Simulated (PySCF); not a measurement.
# 3-Pyridine Carbaldehyde (C₆H₅NO): NMR shifts and electronic excitations in gas and solvents

Aim: compute the NMR shifts and electronic excitations of 3-Pyridine Carbaldehyde (C₆H₅NO) (`O=Cc1cccnc1`), and see what a dielectric continuum does where one was used.

Programs: PySCF 2.14.0, with density-fitted response routines of our own. Each step states its level of theory. These are calculated values for one molecule, in the gas phase or a continuum, unless marked as measured. Atoms count from 0, in the outputs and in this text.

## Step 1: The molecule as given

13 atoms, charge 0, multiplicity 1; geometry from: GFN2-xTB. The atoms were then displaced at random by about 0.01 Å, so the start is not that level's minimum.

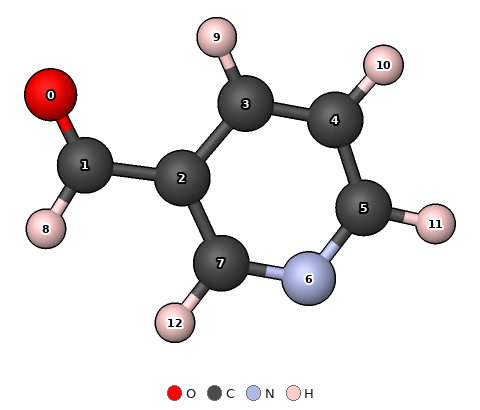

As it starts; oxygen red, carbon dark grey, nitrogen light blue, hydrogen pink, atoms numbered.

## Step 2: Relaxing the molecule at PBE0-D3(BJ)/def2-SVP

Job settings and geometry (Å):

```
{"job": {"xc": "PBE0", "basis": "def2-SVP", "d3": "d3bj", "grid": 1, "shake": 0.01, "kind": "geom"}, "charge": 0, "multiplicity": 1}
O     -2.506710     1.620090    -0.249140
C     -2.154610     0.503090    -0.157730
C     -0.764500     0.088760    -0.057070
C      0.319760     1.036330    -0.057200
C      1.589740     0.587060     0.037340
C      1.814800    -0.768790     0.147610
N      0.860670    -1.678190     0.157770
C     -0.378930    -1.250700     0.056730
H     -2.865680    -0.333420    -0.120200
H      0.037070     2.080190    -0.126290
H      2.409280     1.285070     0.057170
H      2.827940    -1.169370     0.237120
H     -1.183010    -2.017020     0.063570
```

Launch:

```console
OMP_NUM_THREADS=1 python probes_run.py task.json out
```

This one command runs all jobs of the session in turn.

Log:

```text
step   0  E = -360.93373628  max force = 0.059814
step   1  E = -360.94023827  max force = 0.010563
step   2  E = -360.94030655  max force = 0.004670
step   3  E = -360.94036707  max force = 0.004179
step   4  E = -360.94040318  max force = 0.002790
step   5  E = -360.94045833  max force = 0.001445
step   6  E = -360.94047056  max force = 0.000571
step   7  E = -360.94046944  max force = 0.000669
step   8  E = -360.94047138  max force = 0.000259
optimisation converged
```

Run time: 64 s. Hardware: 1 thread of Arm Neoverse V1, shared host; peak memory 0.53 GiB.

Step by step:

```tsv
step	energy from step 0 (eV)	largest force component (eV/Å)
0	0.0000	3.0758
1	-0.1769	0.5432
2	-0.1788	0.2401
3	-0.1804	0.2149
4	-0.1814	0.1435
5	-0.1829	0.0743
6	-0.1832	0.0294
7	-0.1832	0.0344
8	-0.1833	0.0133
```

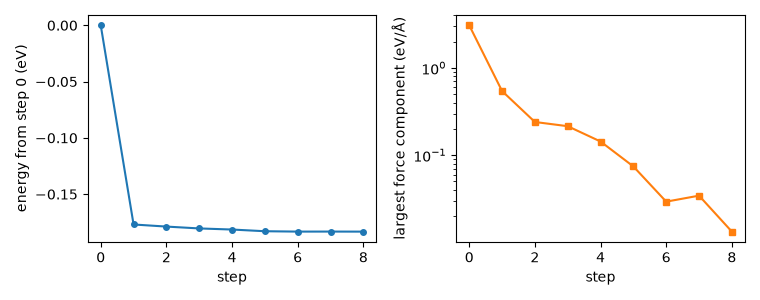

Energy and largest force along the relaxation.

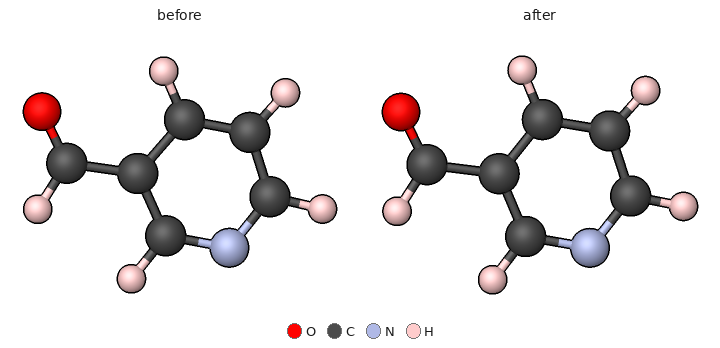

The geometry before (left) and after (right).

Distances of close pairs at the start and the end, largest changes first:

```tsv
bond	before (Å)	after (Å)	change (Å)
C2–C3	1.440	1.399	-0.041
C3–C4	1.350	1.387	+0.036
O0–C1	1.175	1.205	+0.030
C1–C2	1.454	1.478	+0.024
C1–H8	1.099	1.120	+0.021
C4–C5	1.379	1.399	+0.020
C4–H10	1.077	1.092	+0.015
N6–C7	1.315	1.329	+0.013
```

The final coordinates are the input of the step that follows.

```tsv
at the end point	value
point group (found at 0.08 Å tolerance)	Cs
rotational constants (GHz, main isotopes)	5.437, 1.588, 1.229
dipole moment (D)	1.54
```

## Step 3: NMR shieldings: PBE0/pcSseg-1 in chloroform

Job settings and geometry (Å):

```
{"job": {"kind": "nmr", "xc": "PBE0", "basis": "pcSseg-1", "solvent": "chloroform", "pop": true}, "charge": 0, "multiplicity": 1}
O     -2.985313     1.602247    -0.330023
C     -2.610002     0.459964    -0.250735
C     -1.189220     0.056529    -0.185903
C     -0.169313     1.013614    -0.222890
C      1.145769     0.578677    -0.154767
C      1.386689    -0.795774    -0.051722
N      0.425801    -1.715385    -0.017250
C     -0.831515    -1.291367    -0.083218
H     -3.339493    -0.389270    -0.220190
H     -0.438096     2.069944    -0.303990
H      1.980406     1.282274    -0.179281
H      2.416404    -1.167631     0.005724
H     -1.613939    -2.061065    -0.052538
```

Level: GIAO PBE0/pcSseg-1 NMR shielding, non-relativistic, IEF-PCM chloroform.

Log:

```text
coarse grid: 11768 points
cycle   1  E = -360.9913800818  dE =  1.466e+00  |g| = 7.451e-01  |ddm| = 3.591e+00
cycle   2  E = -360.6776815170  dE =  3.137e-01  |g| = 1.474e+00  |ddm| = 2.583e+00
cycle   3  E = -361.1000202324  dE = -4.223e-01  |g| = 9.940e-02  |ddm| = 1.925e+00
cycle   4  E = -361.1017078282  dE = -1.688e-03  |g| = 5.892e-02  |ddm| = 1.515e-01
cycle   5  E = -361.1024888580  dE = -7.810e-04  |g| = 1.437e-02  |ddm| = 6.070e-02
cycle   6  E = -361.1025339624  dE = -4.510e-05  |g| = 4.428e-03  |ddm| = 1.420e-02
cycle   7  E = -361.1025385008  dE = -4.538e-06  |g| = 1.311e-03  |ddm| = 4.441e-03
final grid: 116312 points
cycle   8  E = -361.1584783773  dE = -1.781e-05  |g| = 1.176e-02  |ddm| = 4.336e-02
cycle   9  E = -361.1584189110  dE =  5.947e-05  |g| = 2.154e-02  |ddm| = 3.141e-02
cycle  10  E = -361.1585054737  dE = -8.656e-05  |g| = 1.872e-03  |ddm| = 2.056e-02
cycle  11  E = -361.1585062355  dE = -7.617e-07  |g| = 3.168e-04  |ddm| = 1.893e-03
cycle  12  E = -361.1585062556  dE = -2.011e-08  |g| = 1.559e-04  |ddm| = 4.392e-04
cycle  13  E = -361.1585062615  dE = -5.881e-09  |g| = 3.780e-05  |ddm| = 1.794e-04
cycle  14  E = -361.1585062618  dE = -3.164e-10  |g| = 1.151e-05  |ddm| = 4.519e-05
converged SCF energy = -361.1585062618

GIAO shielding tensors (ppm)
atom      isotropic    diamagn.    paramagn.     s11        s22        s33       span
  0 O     -304.767     400.409    -705.176   -913.123   -394.313    393.136   1306.259
  1 C      -12.880     241.501    -254.380    -96.829    -29.844     88.033    184.862
  2 C       50.008     266.892    -216.884    -47.580     27.725    169.879    217.459
  3 C       43.292     251.396    -208.103    -67.109      6.630    190.355    257.464
  4 C       54.470     257.451    -202.981    -58.866     45.418    176.858    235.724
  5 C       22.338     251.979    -229.640    -89.521     12.555    143.981    233.502
  6 N      -84.254     331.043    -415.297   -386.232   -172.090    305.560    691.792
  7 C       22.817     248.360    -225.543    -79.000      3.564    143.886    222.886
  8 H       21.217      26.183      -4.966     18.700     21.809     23.142      4.442
  9 H       22.648      32.176      -9.528     18.801     22.630     26.512      7.711
 10 H       23.499      30.815      -7.316     20.562     23.046     26.888      6.325
 11 H       22.194      29.037      -6.844     18.443     21.928     26.210      7.767
 12 H       22.143      30.124      -7.981     18.946     21.649     25.835      6.889
```

Run time: 17 s. Hardware: 1 thread of Arm Neoverse V1, shared host; peak memory 0.84 GiB.

Shifts follow as δ = σ(reference) − σ, with reference shieldings (ppm) from runs at the same level and on the same kind of geometry: 1H TMS 31.25, 13C TMS 185.2, 15N NH3 267.8, 17O H2O 341.0. The references are single molecules in the same continuum, so shifts against H2O, NH3, PH3, H3PO4 or CFCl3 are not on the usual liquid scales and can be off by tens of ppm.

```tsv
atoms	environment	σ (ppm)	δ (ppm)
C1	aldehyde carbonyl carbon	-12.9	198.0
C5	aromatic CH next to a ring nitrogen	22.3	162.8
C7	aromatic CH next to a ring nitrogen	22.8	162.3
C3	aromatic CH	43.3	141.9
C2	substituted aromatic carbon	50.0	135.2
C4	aromatic CH	54.5	130.7
H8	hydrogen on an aldehyde carbonyl carbon	21.22	10.03
H12	hydrogen on an aromatic CH next to a ring nitrogen	22.14	9.10
H11	hydrogen on an aromatic CH next to a ring nitrogen	22.19	9.05
H9	hydrogen on an aromatic CH	22.65	8.60
H10	hydrogen on an aromatic CH	23.50	7.75
O0	aldehyde oxygen	-304.8	645.7
N6	pyridine-type ring nitrogen	-84.3	352.1
```

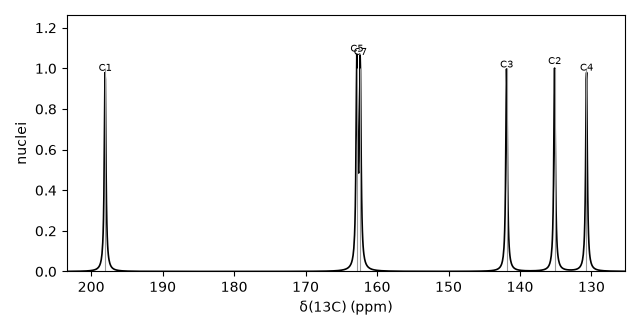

13C lines at the computed shifts, without couplings. Lines are broadened to a width of 0.27 ppm (Lorentzian).

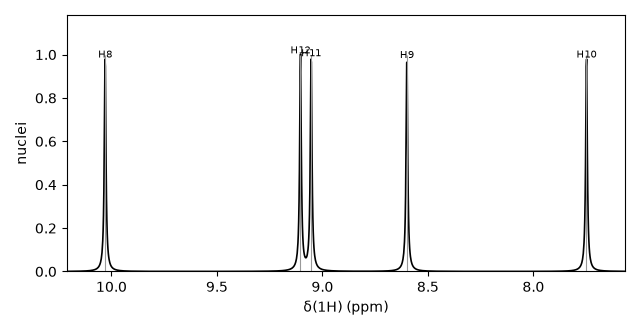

1H lines at the computed shifts, without couplings. Lines are broadened to a width of 0.01 ppm (Lorentzian).

The run also stored atomic charges by several schemes (e):

```tsv
atoms	Mulliken	IAO	Hirshfeld	ESP fit
O0	-0.39	-0.42	-0.25	-0.48
C1	0.38	0.26	0.13	0.47
C2	-0.50	-0.10	-0.03	-0.46
C3	0.12	-0.09	-0.01	0.36
C4	-0.17	-0.17	-0.04	-0.65
C5	0.16	0.01	0.03	0.58
N6	-0.45	-0.30	-0.18	-0.75
C7	0.27	0.01	0.03	0.47
```

Hirshfeld charges:

O0 -0.25; C1 0.13; C2 -0.03; C3 -0.01; C4 -0.04; C5 0.03; N6 -0.18; C7 0.03; H8 0.06; H9 0.06; H10 0.07; H11 0.06; H12 0.06

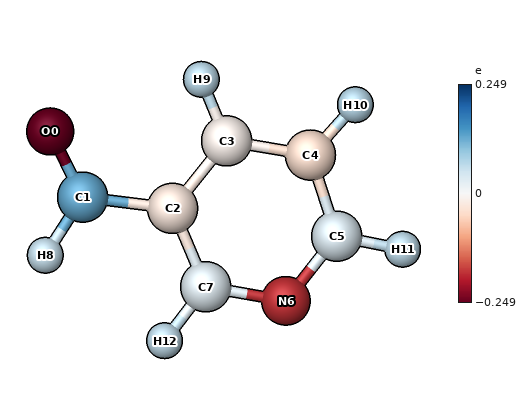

Hirshfeld charges, as colours on the atoms.

Mayer bond orders: O0–C1 1.98, C1–C2 1.01, C2–C3 1.34, C3–C4 1.44, C4–C5 1.38, C5–N6 1.46, N6–C7 1.47, C7–C2 1.34.

Ring of atoms C2, C3, C4, C5, N6, C7: NICS(0) -6.9, NICS(1) -11.0, NICS(1)zz -27.2 ppm (means of both faces).

## Step 4: NMR shieldings: WP04/pcSseg-1 in chloroform

Same as in step 3 but for these lines:

```diff
@@ -1,2 +1,2 @@
-{"job": {"kind": "nmr", "xc": "PBE0", "basis": "pcSseg-1", "solvent": "chloroform", "pop": true}, "charge": 0, "multiplicity": 1}
+{"job": {"kind": "nmr", "xc": "WP04", "basis": "pcSseg-1", "solvent": "chloroform", "pop": false}, "charge": 0, "multiplicity": 1}
 O     -2.985313     1.602247    -0.330023
```

With the program's defaults for keys left out, this is: GIAO WP04/pcSseg-1 NMR shielding, non-relativistic, IEF-PCM chloroform.

Log:

```text
coarse grid: 11768 points
cycle   1  E = -369.5112079043  dE =  1.347e+00  |g| = 1.087e+00  |ddm| = 3.643e+00
cycle   2  E = -368.6869624859  dE =  8.242e-01  |g| = 2.223e+00  |ddm| = 3.891e+00
cycle   3  E = -369.7130041702  dE = -1.026e+00  |g| = 2.886e-01  |ddm| = 3.244e+00
cycle   4  E = -369.7298755386  dE = -1.687e-02  |g| = 1.212e-01  |ddm| = 3.784e-01
cycle   5  E = -369.7328200903  dE = -2.945e-03  |g| = 4.936e-02  |ddm| = 1.323e-01
cycle   6  E = -369.7333595941  dE = -5.395e-04  |g| = 1.084e-02  |ddm| = 3.949e-02
cycle   7  E = -369.7333842959  dE = -2.470e-05  |g| = 3.763e-03  |ddm| = 1.137e-02
cycle   8  E = -369.7333875574  dE = -3.261e-06  |g| = 1.070e-03  |ddm| = 3.842e-03
final grid: 116312 points
cycle   9  E = -369.8170627726  dE = -4.519e-05  |g| = 9.716e-03  |ddm| = 5.763e-02
cycle  10  E = -369.8170045966  dE =  5.818e-05  |g| = 1.989e-02  |ddm| = 2.552e-02
cycle  11  E = -369.8170818811  dE = -7.728e-05  |g| = 2.599e-03  |ddm| = 1.779e-02
cycle  12  E = -369.8170832650  dE = -1.384e-06  |g| = 3.864e-04  |ddm| = 2.402e-03
cycle  13  E = -369.8170832884  dE = -2.344e-08  |g| = 2.360e-04  |ddm| = 5.401e-04
cycle  14  E = -369.8170833003  dE = -1.192e-08  |g| = 7.263e-05  |ddm| = 2.541e-04
cycle  15  E = -369.8170833016  dE = -1.242e-09  |g| = 1.642e-05  |ddm| = 7.580e-05
cycle  16  E = -369.8170833016  dE = -6.082e-11  |g| = 6.105e-06  |ddm| = 1.705e-05
converged SCF energy = -369.8170833016

GIAO shielding tensors (ppm)
atom      isotropic    diamagn.    paramagn.     s11        s22        s33       span
  0 O     -275.542     402.379    -677.921   -828.670   -379.833    381.879   1210.549
  1 C      -22.820     243.886    -266.706   -109.474    -36.527     77.542    187.016
  2 C       37.547     265.639    -228.092    -56.863     12.927    156.578    213.442
  3 C       30.378     252.681    -222.303    -79.390     -4.665    175.189    254.579
  4 C       42.878     258.134    -215.255    -69.001     33.604    164.032    233.033
  5 C       10.601     253.143    -242.541   -101.796      1.859    131.740    233.536
  6 N      -93.635     330.804    -424.439   -385.532   -181.158    285.786    671.319
  7 C       10.995     250.510    -239.515    -91.473     -7.173    131.632    223.105
  8 H       21.894      26.618      -4.725     19.416     22.501     23.764      4.348
  9 H       23.211      32.879      -9.668     19.530     22.899     27.202      7.673
 10 H       24.107      31.324      -7.217     21.253     23.584     27.483      6.230
 11 H       22.796      29.391      -6.595     19.255     22.378     26.756      7.501
 12 H       22.730      30.676      -7.946     19.581     22.164     26.444      6.864
```

Run time: 16 s. Hardware: 1 thread of Arm Neoverse V1, shared host; peak memory 0.85 GiB.

This run: δ C1 195.9, C5 162.5, C7 162.1, C3 142.7, H8 9.65, H12 8.82 ppm.

## Step 5: Nuclear shieldings: wB97X-D/pcSseg-1 in chloroform

Same as in step 4 but for these lines:

```diff
@@ -1,2 +1,2 @@
-{"job": {"kind": "nmr", "xc": "WP04", "basis": "pcSseg-1", "solvent": "chloroform", "pop": false}, "charge": 0, "multiplicity": 1}
+{"job": {"kind": "nmr", "xc": "wB97X-D", "basis": "pcSseg-1", "solvent": "chloroform", "pop": false}, "charge": 0, "multiplicity": 1}
 O     -2.985313     1.602247    -0.330023
```

Method: GIAO wB97X-D/pcSseg-1 NMR shielding, non-relativistic, IEF-PCM chloroform.

Log:

```text
coarse grid: 11768 points
cycle   1  E = -361.2437571351  dE =  1.744e+00  |g| = 8.353e-01  |ddm| = 3.535e+00
cycle   2  E = -361.1126210418  dE =  1.311e-01  |g| = 1.246e+00  |ddm| = 2.109e+00
cycle   3  E = -361.3887713272  dE = -2.762e-01  |g| = 6.147e-02  |ddm| = 1.322e+00
cycle   4  E = -361.3895184346  dE = -7.471e-04  |g| = 4.215e-02  |ddm| = 9.283e-02
cycle   5  E = -361.3899271365  dE = -4.087e-04  |g| = 1.029e-02  |ddm| = 4.518e-02
cycle   6  E = -361.3899593255  dE = -3.219e-05  |g| = 3.824e-03  |ddm| = 1.919e-02
cycle   7  E = -361.3899644969  dE = -5.171e-06  |g| = 1.515e-03  |ddm| = 7.237e-03
final grid: 116312 points
cycle   8  E = -361.4455771574  dE = -1.725e-04  |g| = 3.437e-03  |ddm| = 4.904e-02
cycle   9  E = -361.4455806296  dE = -3.472e-06  |g| = 1.604e-03  |ddm| = 7.365e-03
cycle  10  E = -361.4455812183  dE = -5.887e-07  |g| = 1.003e-03  |ddm| = 2.923e-03
cycle  11  E = -361.4455814754  dE = -2.571e-07  |g| = 3.529e-04  |ddm| = 9.940e-04
cycle  12  E = -361.4455815084  dE = -3.297e-08  |g| = 9.376e-05  |ddm| = 5.089e-04
cycle  13  E = -361.4455815172  dE = -8.849e-09  |g| = 5.035e-05  |ddm| = 2.882e-04
cycle  14  E = -361.4455815183  dE = -1.101e-09  |g| = 1.314e-05  |ddm| = 1.050e-04
cycle  15  E = -361.4455815185  dE = -1.128e-10  |g| = 4.198e-06  |ddm| = 3.147e-05
converged SCF energy = -361.4455815185

GIAO shielding tensors (ppm)
atom      isotropic    diamagn.    paramagn.     s11        s22        s33       span
  0 O     -297.340     400.951    -698.290   -895.370   -392.942    396.293   1291.664
  1 C      -14.463     241.664    -256.127    -99.005    -33.374     88.990    187.995
  2 C       48.966     267.075    -218.109    -50.577     28.681    168.794    219.371
  3 C       41.335     252.186    -210.851    -71.431      5.123    190.314    261.745
  4 C       54.145     257.885    -203.740    -61.057     46.268    177.224    238.281
  5 C       21.062     252.236    -231.174    -93.331     11.722    144.795    238.126
  6 N      -83.731     331.852    -415.583   -382.059   -175.604    306.469    688.528
  7 C       21.691     248.979    -227.288    -82.640      3.442    144.271    226.911
  8 H       21.360      26.285      -4.926     18.796     21.985     23.298      4.502
  9 H       22.700      32.231      -9.532     18.906     22.601     26.592      7.686
 10 H       23.615      30.904      -7.289     20.670     23.169     27.005      6.336
 11 H       22.312      29.172      -6.860     18.571     22.058     26.306      7.735
 12 H       22.227      30.273      -8.046     19.016     21.770     25.894      6.877
```

It took 21 s on 1 thread of Arm Neoverse V1, shared host; peak memory 0.84 GiB.

Key values: δ C1 199.7, C5 164.2, C7 163.6, C3 143.9, H8 10.00, H12 9.13 ppm.

(Continued in part 2 of 2.)
